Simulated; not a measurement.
# What LaH3 (model cell, started as ReO3 type) distorts into, part 2 of 3

Which phase does LaH3 (model cell, started as ReO3 type) fall into along its unstable mode, and how much energy does it gain?

DFT PBE, scalar-relativistic, plane waves, PAW.

So far, highest frequency on the path or at a solved wavevector (cm⁻¹): step 2 (the dispersion) 1534. Also lowest frequency on the path (cm⁻¹): step 2 -254.

The structure was built from a prototype and need not be the compound's stable phase.

**6. Relaxation from the frozen mode**

Starting from the lowest point found, all atoms and the cell are let go, so that strain and other modes of the same symmetry can join in.

Input file input.yaml:

```yaml
crystal:
  lattice:
    - [4.6307254112, 0.0, 0.0]
    - [0.0, 4.6307254112, 0.0]
    - [0.0, 0.0, 4.6307254112]
  atoms:
    - { symbol: La, position: [0.0, 0.0, 0.0] }
    - { symbol: H, position: [0.5, -0.0488636552, 0.0488636552] }
    - { symbol: H, position: [-0.0488636552, 0.5, -0.0488636552] }
    - { symbol: H, position: [0.0488636552, 0.0488636552, 0.5] }
kpoints:
  mp_grid: { grid: [8, 8, 8] }
hamiltonian:
  xc: pbe
scf:
  occupations: { method: fixed }
output:
  forces: true
  stress: true
  eigenvalues: true
  write_density: true
  write_potential: true
  elf: true
  volumetric_format: npy
relax:
  adjacent_minimum: "off"
  f_tol: 0.002
  max_steps: 120
  cell: { stress_tol: 0.03 }
```

The run is started by

```sh
> dft run input.yaml --threads 4 --pin off --max-ram 7168MiB --backend cpu --events-out ev --progress --plain --runs-dir out
```

Numbers of over 12 decimals in the logs are rounded to 6 here.

Log:

```text
[...]
Crystal: 4 atoms, lattice volume = 99.300 Å³
Basis set: ecut = 420 eV, 1935 PW (Γ), exchange–correlation on 64×64×64 points (8 copies of the dense FFT grid, shifted against one another)
Bands: 11, of which v1, the nominal top of the filled ones, is band 7 counted from 1 (6 counted from 0)
Symmetry: 6 space group operations
[...]
k-points: 65 of 512 (time reversal used)
[...]
SCF iter   1: F=—  HF=-6298.256117 eV  |F-HF|=—  |Δ(HF+E_count)|=         —  Δρ=7.00e-3  dr2=5.30e-2  ethr=1.77e-3  ⟨swp⟩=3.1  Hψ=3407  notcnv=0  defer=16
[...]
SCF iter   7: F=-6298.241518 eV  HF=-6298.241518 eV  |F-HF|=1.77e-7  |Δ(HF+E_count)|=   3.28e-6  Δρ=3.44e-6  dr2=1.72e-8  ethr=7.14e-10  ⟨swp⟩=12.1  Hψ=5836  notcnv=0
SCF 1 converged in 7 iterations: F = -6298.241518 eV  dr2 = 1.72e-8
[...]
relax step   1: F+E_penalty+E_count = -6298.24151833 eV  Δ(F+E_penalty+E_count) = +0.000e0 eV  max|allowed force component| = 3.711e-3 eV/Å  Δτ_max = 0.0000 Å  P = -1.012 GPa  Ω = 99.300 Å³  (7 SCF iters, dr2 threshold 1.00e-7 eV, accepted)
Crystal: 4 atoms, lattice volume = 93.813 Å³
Basis set: ecut = 420 eV, 1851 PW (Γ), exchange–correlation on 64×64×64 points (8 copies of the dense FFT grid, shifted against one another)
[...]
iter 1 solved again at ethr=1.86e-4 eV; its pass at ethr=3.10e-3 eV (dr2=2.61e-2 eV) is discarded
[...]
SCF iter   6: F=-6298.264952 eV  HF=-6298.264951 eV  |F-HF|=9.21e-7  |Δ(HF+E_count)|=   1.28e-5  Δρ=8.88e-6  dr2=1.49e-7  ethr=2.86e-9  ⟨swp⟩=19.0  Hψ=10582  notcnv=0
SCF 2 converged in 6 iterations: F = -6298.264952 eV  dr2 = 1.49e-7
  Residual-converged pass: ⟨swp⟩=1.0  Hψ=977  notcnv=0  max |occ|·‖R‖ = 7.0e-9 eV (tolerance 1.0e-8 eV)  dr2=1.49e-7  dr2_onsite=1.42e-9  max |Δocc| = 0.0e0
relax step   2: F+E_penalty+E_count = -6298.26495200 eV  Δ(F+E_penalty+E_count) = -2.343e-2 eV  max|allowed force component| = 5.153e-2 eV/Å  Δτ_max = 0.0416 Å  P = +0.254 GPa  Ω = 93.813 Å³  energy of the carried Pulay correction = +1.970e-3 eV  (6 SCF iters, dr2 threshold 4.00e-7 eV, accepted)
Crystal: 4 atoms, lattice volume = 89.717 Å³
Basis set: ecut = 420 eV, 1779 PW (Γ), exchange–correlation on 64×64×64 points (8 copies of the dense FFT grid, shifted against one another)
[...]
SCF iter   6: F=-6298.309075 eV  HF=-6298.309075 eV  |F-HF|=1.83e-8  |Δ(HF+E_count)|=   2.09e-7  Δρ=3.89e-6  dr2=7.06e-9  ethr=9.94e-10  ⟨swp⟩=7.4  Hψ=4551  notcnv=0
SCF 3 converged in 6 iterations: F = -6298.309075 eV  dr2 = 7.06e-9
relax step   3: F+E_penalty+E_count = -6298.30907546 eV  Δ(F+E_penalty+E_count) = -4.412e-2 eV  max|allowed force component| = 3.020e-2 eV/Å  Δτ_max = 0.1971 Å  P = -0.147 GPa  Ω = 89.717 Å³  energy of the carried Pulay correction = +3.515e-3 eV  (6 SCF iters, dr2 threshold 4.00e-7 eV, accepted)
[... from here on, the SCF cycles and remarks between the steps are left out ...]
relax step   4: F+E_penalty+E_count = -6298.36908406 eV  Δ(F+E_penalty+E_count) = -6.001e-2 eV  max|allowed force component| = 4.289e-3 eV/Å  Δτ_max = 0.1957 Å  P = -0.382 GPa  Ω = 84.117 Å³  energy of the carried Pulay correction = +5.739e-3 eV  (6 SCF iters, dr2 threshold 4.00e-7 eV, accepted)
relax step   5: F+E_penalty+E_count = -6298.44095356 eV  Δ(F+E_penalty+E_count) = -7.187e-2 eV  max|allowed force component| = 1.591e-2 eV/Å  Δτ_max = 0.1463 Å  P = -0.009 GPa  Ω = 77.957 Å³  energy of the carried Pulay correction = +8.349e-3 eV  (6 SCF iters, dr2 threshold 4.00e-7 eV, accepted)
relax step   6: F+E_penalty+E_count = -6298.50645772 eV  Δ(F+E_penalty+E_count) = -6.550e-2 eV  max|allowed force component| = 9.162e-3 eV/Å  Δτ_max = 0.1200 Å  P = +0.035 GPa  Ω = 72.979 Å³  energy of the carried Pulay correction = +1.060e-2 eV  (6 SCF iters, dr2 threshold 4.00e-7 eV, accepted)
relax step   7: F+E_penalty+E_count = -6298.54495879 eV  Δ(F+E_penalty+E_count) = -3.850e-2 eV  max|allowed force component| = 1.215e-3 eV/Å  Δτ_max = 0.0826 Å  P = -0.005 GPa  Ω = 68.764 Å³  energy of the carried Pulay correction = +1.260e-2 eV  (5 SCF iters, dr2 threshold 4.00e-7 eV, accepted)
relax step   8: F+E_penalty+E_count = -6298.48451122 eV  Δ(F+E_penalty+E_count) = +6.045e-2 eV  max|allowed force component| = 1.724e-1 eV/Å  Δτ_max = 0.1916 Å  P = +0.993 GPa  Ω = 68.593 Å³  energy of the carried Pulay correction = +1.269e-2 eV  (6 SCF iters, dr2 threshold 4.00e-7 eV, rejected (line search))
relax step   9: F+E_penalty+E_count = -6298.54743603 eV  Δ(F+E_penalty+E_count) = -2.477e-3 eV  max|allowed force component| = 1.544e-2 eV/Å  Δτ_max = 0.0478 Å  P = -0.069 GPa  Ω = 66.484 Å³  energy of the carried Pulay correction = +1.373e-2 eV  (9 SCF iters, accepted)
relax step  10: F+E_penalty+E_count = -6298.54843638 eV  Δ(F+E_penalty+E_count) = -1.000e-3 eV  max|allowed force component| = 1.846e-3 eV/Å  Δτ_max = 0.0229 Å  P = +0.007 GPa  Ω = 67.248 Å³  energy of the carried Pulay correction = +1.335e-2 eV  (5 SCF iters, dr2 threshold 2.95e-7 eV, accepted)
relax step  11: F+E_penalty+E_count = -6298.54838402 eV  Δ(F+E_penalty+E_count) = +5.236e-5 eV  max|allowed force component| = 1.723e-4 eV/Å  Δτ_max = 0.0045 Å  P = -0.001 GPa  Ω = 67.437 Å³  energy of the carried Pulay correction = +1.325e-2 eV  (6 SCF iters, accepted)
relax step  12: F+E_penalty+E_count = -6298.55074152 eV  Δ(F+E_penalty+E_count) = -2.357e-3 eV  max|allowed force component| = 1.974e-4 eV/Å  Δτ_max = 0.0000 Å  P = +0.029 GPa  Ω = 67.437 Å³  stress off target by 2.09e-1 GPa  SCF on the basis re-selected at this cell (its energy is not comparable with the rows above)  (6 SCF iters)
relax step  13: F+E_penalty+E_count = -6298.55127092 eV  Δ(F+E_penalty+E_count) = -5.294e-4 eV  max|allowed force component| = 1.026e-3 eV/Å  Δτ_max = 0.0024 Å  P = +0.011 GPa  Ω = 67.102 Å³  energy of the carried Pulay correction = +1.798e-4 eV  (4 SCF iters, dr2 threshold 1.10e-7 eV, accepted)
[...]
SCF iter   4: F=-6298.551100 eV  HF=-6298.551100 eV  |F-HF|=5.09e-11  |Δ(HF+E_count)|=   1.85e-8  Δρ=1.38e-7  dr2=1.17e-11  ethr=1.00e-12  ⟨swp⟩=7.7  Hψ=5174  notcnv=0
SCF 14 converged in 4 iterations: F = -6298.551100 eV  dr2 = 1.17e-11
relax step  14: F+E_penalty+E_count = -6298.55109978 eV  Δ(F+E_penalty+E_count) = +1.711e-4 eV  max|allowed force component| = 1.041e-3 eV/Å  Δτ_max = 0.0000 Å  P = +0.009 GPa  Ω = 67.102 Å³  stress off target by 1.07e-2 GPa  SCF on the basis re-selected at this cell (its energy is not comparable with the rows above)  (4 SCF iters)
basis re-selected at this cell: Δ(F+E_penalty+E_count) = +1.711e-4 eV, ΔP = -0.002 GPa vs the last step (what re-selecting the basis moved, of the pressure what is left beyond the Pulay correction that the steps carried, after the strain that the cell walked since its last selection, with what the two solves' SCF thresholds leave and, on support functions, any second-order correction that the steps lacked; it is no m [...]
SCF converged after 4 iterations
Free energy (F): -6298.551100 eV
[...]
Internal energy: -6298.551100 eV  (E = F + TS)
E sigma→0 (E₀):  -6298.551100 eV
Fermi energy:    3.473266 eV
[...]
--- Forces (eV/Å), atoms counted from 1 ---
  atom   1  La    -0.00000000     0.00000000    -0.00000000
  atom   2  H     -0.00000000    -0.00104086     0.00104086
  atom   3  H     -0.00104086    -0.00000000    -0.00104086
  atom   4  H      0.00104086     0.00104086    -0.00000000
  max |Σ_I F_I| component: 1.81e-16 eV/Å
--- Stress (GPa, compression-positive) ---
        0.009043       0.001664       0.001664
        0.001664       0.009043      -0.001664
        0.001664      -0.001664       0.009043
  P = ⅓ Tr σ = 0.0090 GPa (0.090 kbar)
--- Band table (eV; the first three rows and the last of 65) ---
  k-point 0: bands = [... 3 lower, -11.1211, -0.1425, 2.4502, 2.4502, 6.7186, 6.7186, 6.7548, 6.9238]
  k-point 1: bands = [... 3 lower, -11.1426, 0.0357, 2.3702, 2.5263, 6.6698, 6.7183, 6.7858, 6.9244]
  k-point 2: bands = [... 3 lower, -11.1741, 0.4820, 2.2428, 2.6216, 6.6388, 6.7141, 6.8031, 6.9476]
  k-point 64: bands = [... 3 lower, -11.4964, 2.8357, 2.8417, 2.8417, 4.9574, 6.7380, 6.7380, 6.7540]
--- Relaxed structure (12 steps of the walk, 11 accepted, 2 SCFs on fresh bases) ---
  F+E_penalty+E_count = -6298.55109978 eV   max|allowed force component| = 1.041e-3 eV/Å   (the final SCF, on the basis selected at the relaxed cell)
  cell:  # Å, volume = 67.1018 Å³
    - [4.151378, -0.629988, -0.629988]
    - [-0.629988, 4.151378, 0.629988]
    - [-0.629988, 0.629988, 4.151378]
  atoms:
    - { symbol: La, position: [-9.599422363587339e-19, 5.619174066490139e-19, 1.7008249532760197e-18] }
    - { symbol: H, position: [0.500000, -0.171964, 0.171964] }
    - { symbol: H, position: [-0.171964, 0.500000, -0.171964] }
    - { symbol: H, position: [0.171964, 0.171964, 0.500000] }
```

It took 34 s on 4 threads of Arm Neoverse V2, shared host; peak memory 0.49 GiB; 2.2 min of CPU time.

Relaxation path:

```
step  energy less that of the first step (eV)  largest force component (eV/Å)  pressure (GPa)  volume (Å³)
   1                                   0.0000                          0.0037           -1.01        99.30
   2                                  -0.0234                          0.0515            0.25        93.81
   3                                  -0.0676                          0.0302           -0.15        89.72
   4                                  -0.1276                          0.0043           -0.38        84.12
   5                                  -0.1994                          0.0159           -0.01        77.96
   6                                  -0.2649                          0.0092            0.03        72.98
   7                                  -0.3034                          0.0012            0.00        68.76
   8                                  -0.2430                          0.1724            0.99        68.59
   9                                  -0.3059                          0.0154           -0.07        66.48
  10                                  -0.3069                          0.0018            0.01        67.25
  11                                  -0.3069                          0.0002            0.00        67.44
 12*                                  -0.3092                          0.0002            0.03        67.44
  13                                  -0.3098                          0.0010            0.01        67.10
 14*                                  -0.3096                          0.0010            0.01        67.10
```

Relaxation steps marked * repeat the geometry before them on a plane-wave basis chosen anew for their cell, so energy and pressure can jump there. Relaxation step 8 was tried and not accepted.

Forces are held to the 6 operations that the run works with; a distortion that breaks them can't arise in this run.

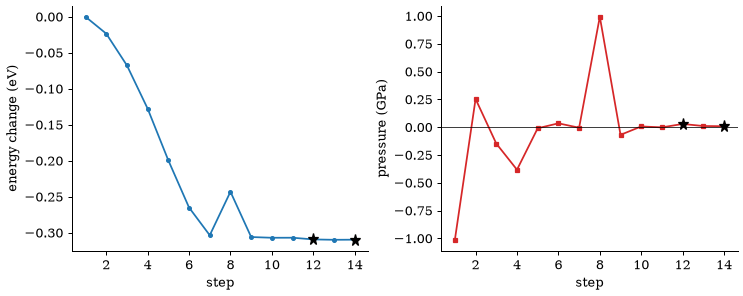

Energy and pressure along the relaxation. Stars mark steps on a basis chosen anew.

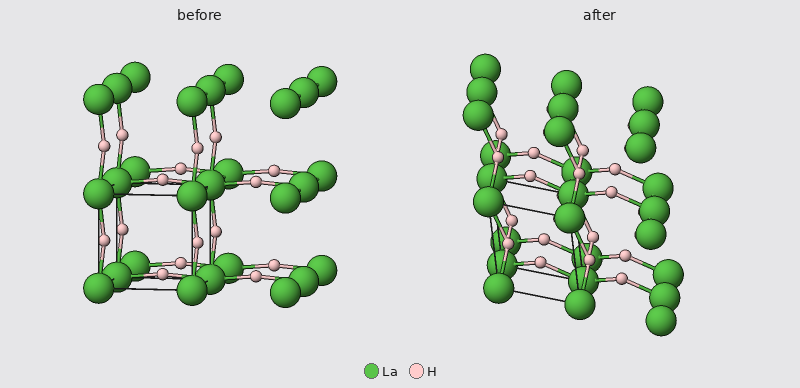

Before and after, at one scale. Bonds to atoms that aren't drawn are left out.

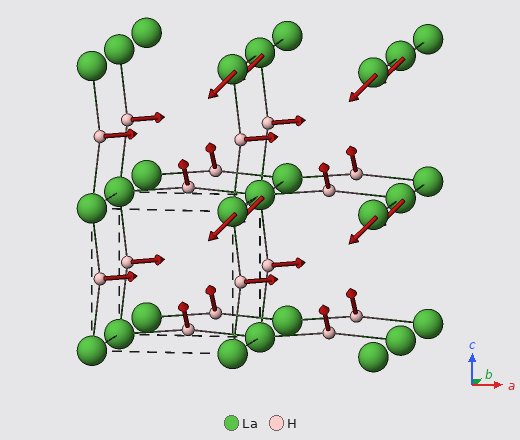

Displacements in the relaxation, exaggerated, measured against the changing cell; the longest in the cell stands for 0.61 Å. Bonds to atoms that aren't drawn are left out. 2×2×2 cells are drawn. Some periodic images of atoms are drawn too.

```
     cell as run  before   after   change
           a (Å)   4.631   4.246   -8.3 %
           b (Å)   4.631   4.246   -8.3 %
           c (Å)   4.631   4.246   -8.3 %
           α (°)   90.00   71.81  -20.2 %
           β (°)   90.00  108.19  +20.2 %
           γ (°)   90.00  108.19  +20.2 %
volume (Å³/atom)   24.82   16.78  -32.4 %
```

The atoms that moved most (Å, as changes of fractional coordinates times the final cell):

```
atom      dx      dy      dz  length
  H4   0.433   0.433   0.000   0.613
  H3  -0.433   0.000  -0.433   0.613
  H2   0.000  -0.433   0.433   0.613
```

Final coordinates:

```xyz
4
Lattice="4.1514 -0.6300 -0.6300 -0.6300 4.1514 0.6300 -0.6300 0.6300 4.1514" Properties=species:S:1:pos:R:3 pbc="T T T"
La    0.0000    0.0000    0.0000
H     2.0757   -0.9205    0.2906
H    -0.9205    2.0757   -0.2906
H     0.2906    0.9205    2.0757
```

Numbers from this step:

```
pressure          : 0.009043 GPa
gap on the k-mesh : 1.484 eV
volume per atom   : 16.78 Å³
```

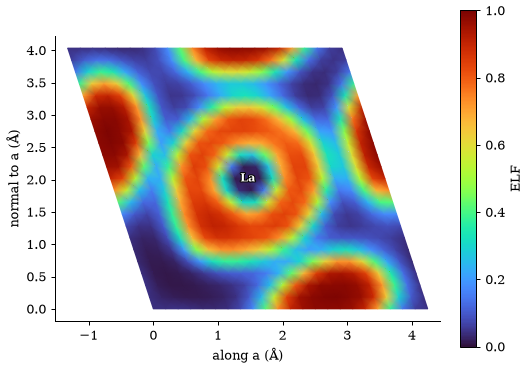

ELF in the ac plane at fractional y = 0.000, with atoms of La within 0.2 Å of it. It is the smooth field of the valence electrons, not physical close to the nuclei. The map starts off the cell's origin, so that atoms lie inside it.

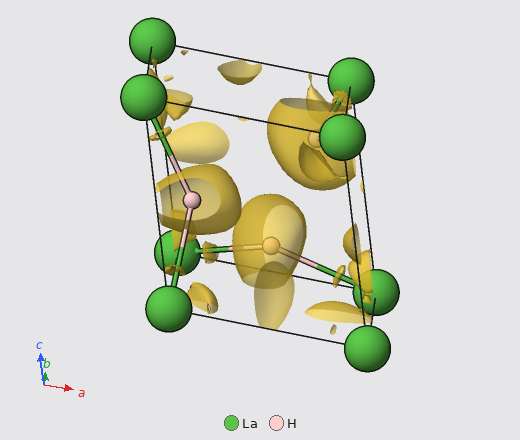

Surface of ELF = 0.85. Bonds to atoms that aren't drawn are left out.

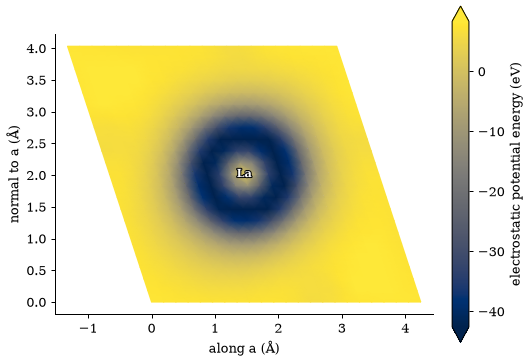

Electrostatic potential energy in the ac plane at fractional y = 0.000, with atoms of La within 0.2 Å of it. With pseudopotentials it is smooth inside the atoms' cores, unlike the true potential. The map starts off the cell's origin, so that atoms lie inside it.

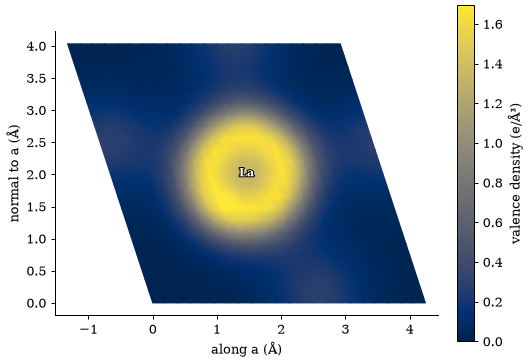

Valence density in the ac plane at fractional y = 0.000, with atoms of La within 0.2 Å of it. It is the smooth field of the valence electrons, not physical close to the nuclei. The map starts off the cell's origin, so that atoms lie inside it.

The distorted start has space group R32; the relaxation ends in R32.

**7. The new phase in its own primitive cell**

The relaxed structure is symmetrised, reduced to its primitive cell and relaxed tightly, as its phonons need.

Input file input.yaml:

```yaml
crystal:
  lattice:
    - [2.4899987985, 1.4376014766, 3.1242465385]
    - [-2.4899987985, 1.4376014766, 3.1242465385]
    - [0.0, -2.8752029531, 3.1242465385]
  atoms:
    - { symbol: La, position: [0.0, 0.0, 0.0] }
    - { symbol: H, position: [0.8280359383, 0.5, 0.1719640617] }
    - { symbol: H, position: [0.5, 0.1719640617, 0.8280359383] }
    - { symbol: H, position: [0.1719640617, 0.8280359383, 0.5] }
kpoints:
  mp_grid: { grid: [6, 6, 6] }
hamiltonian:
  xc: pbe
scf:
  occupations: { method: fixed }
output:
  forces: true
  stress: true
  eigenvalues: true
relax:
  adjacent_minimum: "off"
  f_tol: 0.001
  max_steps: 60
  cell: { stress_tol: 0.01 }
```

Log:

```text
[...]
Crystal: 4 atoms, lattice volume = 67.102 Å³
Basis set: ecut = 420 eV, 1301 PW (Γ), exchange–correlation on 60×60×60 points (8 copies of the dense FFT grid, shifted against one another)
Bands: 11, of which v1, the nominal top of the filled ones, is band 7 counted from 1 (6 counted from 0)
Symmetry: 6 space group operations
[...]
k-points: 32 of 216 (time reversal used)
[...]
--- Relaxed structure (3 steps of the walk, 2 accepted, 1 SCFs on fresh bases) ---
[...]
cell:  # Å, volume = 67.1044 Å³
    - [2.490145, 1.437686, 3.123999]
    - [-2.490145, 1.437686, 3.123999]
    - [0, -2.875372, 3.123999]
  atoms:
    - { symbol: La, position: [0, 0, 0] }
    - { symbol: H, position: [0.827911, 0.500000, 0.172089] }
    - { symbol: H, position: [0.500000, 0.172089, 0.827911] }
    - { symbol: H, position: [0.172089, 0.827911, 0.500000] }
[key lines of the parts left out:]
SCF converged after 4 iterations
Free energy (F): -6298.551113 eV
Fermi energy:    3.473339 eV
P = ⅓ Tr σ = 0.0004 GPa (0.004 kbar)
```

Run time: 3 s. Hardware: 4 threads; peak memory 0.37 GiB.

Little changed from the start: no atom moved by 0.005 Å and no cell edge by 0.1 %.

Numbers from this step:

```
pressure           : 3.82e-4 GPa
direct gap on mesh : 2.093 eV
```

The largest force component left is 0.14 meV/Å and the pressure is 0.000 GPa, within the tolerances set. The cell now holds 16.78 Å³/atom.

(Continued in part 3 of 3.)

[Logs are printed without paths, hosts, clocks, repeated set-up lines and the standing remarks that a program may print on its own settings, such as how far it seeks lower states.]

[Hosts, paths, dates, database ids (printed as entryN), source tags and the programs' standing remarks are cut or masked in the printed files.]
